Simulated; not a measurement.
## Electronic structure of CH11BOSi3 in real space

Input

```
crystal:
  periodic: [false, false, false]
  atoms:
    - { symbol: B, position_ang: [-1.6271, -1.4245, -0.4087] }
    - { symbol: Si, position_ang: [-0.4656, -0.6039, 0.8791] }
    - { symbol: C, position_ang: [1.2909, -0.9138, 0.392] }
    - { symbol: Si, position_ang: [1.8076, -0.1519, -1.2609] }
    - { symbol: Si, position_ang: [-0.8742, 1.5798, 1.0782] }
    - { symbol: O, position_ang: [-0.8145, 2.3651, -0.4419] }
    - { symbol: H, position_ang: [-2.4207, -0.6913, -0.989] }
    - { symbol: H, position_ang: [-1.5841, -2.5183, -0.6629] }
    - { symbol: H, position_ang: [-0.7037, -1.2241, 2.2224] }
    - { symbol: H, position_ang: [1.9907, -0.4751, 1.2012] }
    - { symbol: H, position_ang: [1.486, -2.0097, 0.3798] }
    - { symbol: H, position_ang: [1.6619, 1.31, -1.1615] }
    - { symbol: H, position_ang: [3.0576, -0.5073, -1.6445] }
    - { symbol: H, position_ang: [0.7762, -0.6544, -2.2599] }
    - { symbol: H, position_ang: [0.13, 2.1706, 1.9871] }
    - { symbol: H, position_ang: [-2.208, 1.8041, 1.6952] }
    - { symbol: H, position_ang: [-1.5221, 1.9442, -0.9657] }
basis:
  gaussian: { orbitals: "6-31G*" }
hamiltonian:
  xc: b3lyp
  dispersion: d4
relax:
  f_tol: 0.02
  max_steps: 50
output:
  orbitals: {}
```

Launched as:

```sh
dft run input.yaml --threads 2 --pin off --max-ram 3072MiB --backend cpu --events-out ev --progress --plain --runs-dir out
```

The fields are those of the relaxed geometry.

Level of theory: RKS B3LYP-D4/6-31G* in the program.

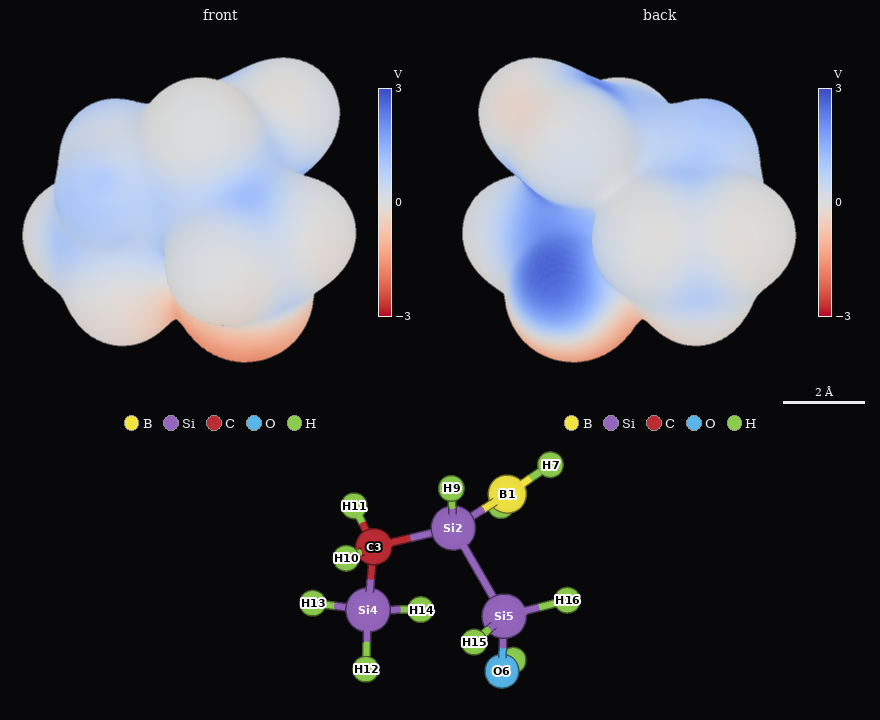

Figure 1. The electrostatic potential painted on the density surface at 0.002 e/bohr³, seen from the front and from behind; red is negative and blue positive. The bare structure is drawn below in the same view.

**Which sites attract a positive test charge, and which a negative one?**

A positive charge is drawn to the negative regions and a negative charge to the positive ones. The most negative region (about −1.5 V) lies over O6, the most positive (about +2.6 V) over H17. O6 is a likely acceptor of a hydrogen bond.

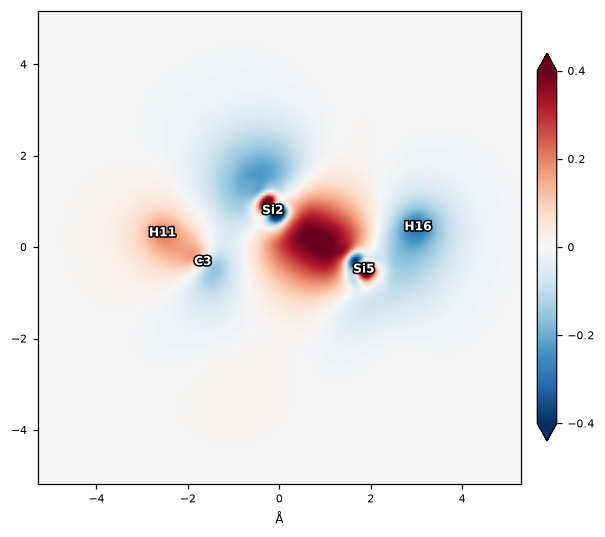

Figure 2. One frontier orbital on the plane of atoms C3, Si2 and Si5 (values in Å⁻³ᐟ²; the overall sign is arbitrary).

**Which orbital is it: HOMO or LUMO?**

The HOMO, at −7.13 eV. It lies mainly on Si2 (about 30 %), Si5 (about 25 %), O6 (about 15 %) and B1 (about 15 %).

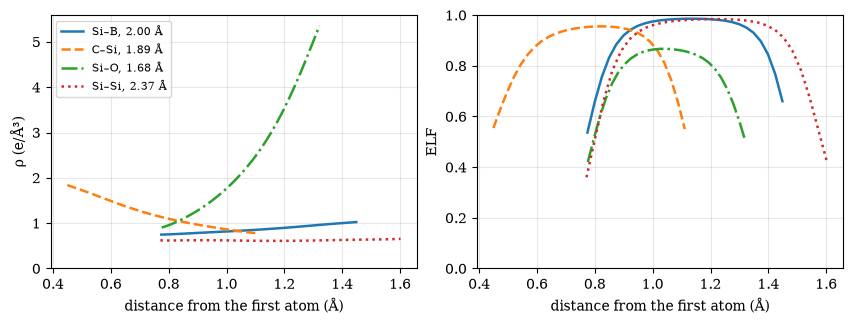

Figure 3. Electron density and electron localisation function along straight lines between neighbouring atoms. The curves leave out the atomic cores.

**Compare the contacts.**

Si–B (2.00 Å): the density is about 0.82 e/Å³ at the midpoint; the ELF peaks at about 1 between the atoms; a covalent bond.
C–Si (1.89 Å): the density is about 0.92 e/Å³ at the midpoint; the ELF peaks at about 0.95 between the atoms: a covalent bond.
Si–O (1.68 Å): ρ is about 1.1 e/Å³ halfway; the ELF peaks at about 0.85 between the atoms: a polar covalent bond.
Si–Si (2.37 Å): ρ is about 0.61 e/Å³ halfway; the ELF peaks at about 1 between the atoms; a shared electron pair.

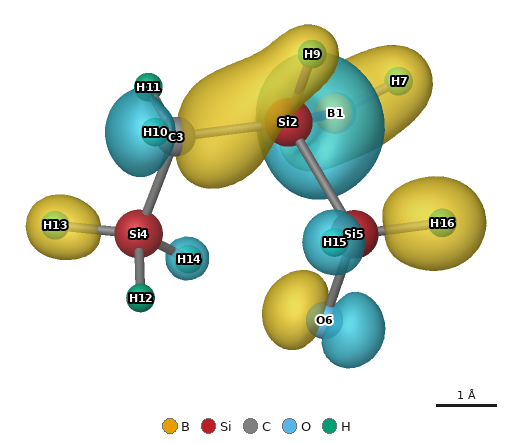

Figure 4. The HOMO−1 at ±0.1 Å⁻³ᐟ² (yellow and cyan are the two phases), seen at a tilt.

**Where does this orbital lie, and at what energy?**

By Hirshfeld shares it lies mainly on Si2 (about 20 %), B1 (about 20 %), C3 (about 10 %), O6 (about 10 %) and Si5 (about 5 %). Its energy is −8.05 eV.

The B3LYP-D4/6-31G* relaxation behind this (17 atoms in its input) needed 4.2 min on 2 threads of AMD EPYC 7R43 (Zen 3), with a peak memory of 0.35 GiB. The host was shared, and the program was a development build.
